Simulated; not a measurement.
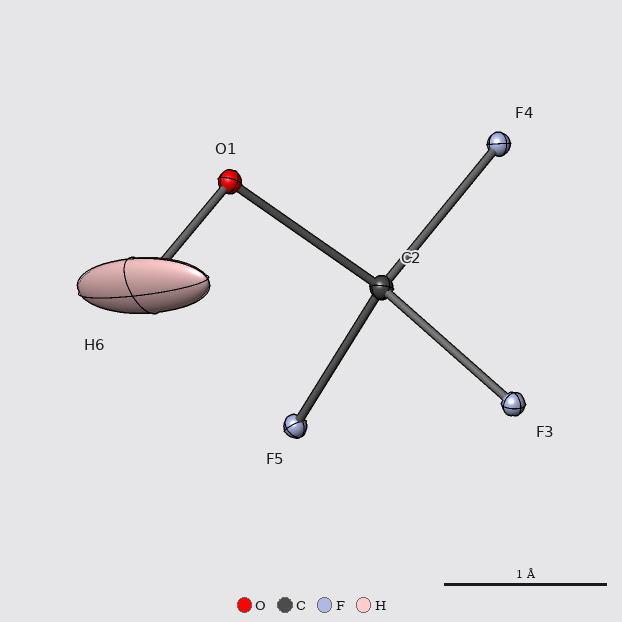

Displacement ellipsoids at the 50 % level, from the internal vibrations of the free molecule (harmonic, no overall translation or rotation; no half-axis is drawn under 0.075 Å). Vibrations computed with RKS PBE0-D4/def2-TZVP. Temperature: 400 K.

Which atom moves most?

H6, with U_eq = 0.0621 Å².

Does H6 move more along its bond or across it?

Across it: the root-mean-square amplitude is 0.072 Å along the bond and up to 0.406 Å across, since bending and torsion are softer than stretching.

Give the displacement parameters, one line for each set of equivalent atoms.

```json
{"atom": "O1", "U_eq (Å²)": "0.0012", "rms amplitudes (Å)": "0.033, 0.034, 0.037"}
{"atom": "C2", "U_eq (Å²)": "0.0011", "rms amplitudes (Å)": "0.033, 0.034, 0.034"}
{"atom": "F3, F5", "U_eq (Å²)": "0.0012", "rms amplitudes (Å)": "0.032, 0.033, 0.037"}
{"atom": "F4", "U_eq (Å²)": "0.0011", "rms amplitudes (Å)": "0.032, 0.033, 0.033"}
{"atom": "H6", "U_eq (Å²)": "0.0621", "rms amplitudes (Å)": "0.071, 0.129, 0.406"}
```

Timing: a run of the PBE0-D4/def2-TZVP vibrational analysis behind this (6 atoms in its input) needed 60 s of wall time on 2 threads (processor not recorded). The program was a development build.
